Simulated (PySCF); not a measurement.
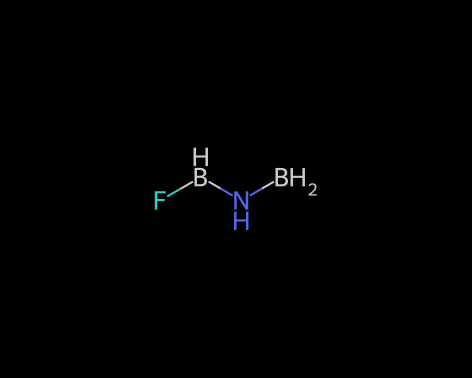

Source: calculation with PySCF.

Write the SMILES.

Answer. BNBF

What is the molecular formula?

Answer. B2FH4N.

An optimisation with PBE0-D3(BJ)/def2-SVP gave a structure of which point group?

Answer. Cs. Other conformers may differ.

Timing: the PBE0-D3(BJ)/def2-SVP geometry optimisation behind this (8 atoms in its input) needed 19 s of wall time on one thread (processor not recorded).
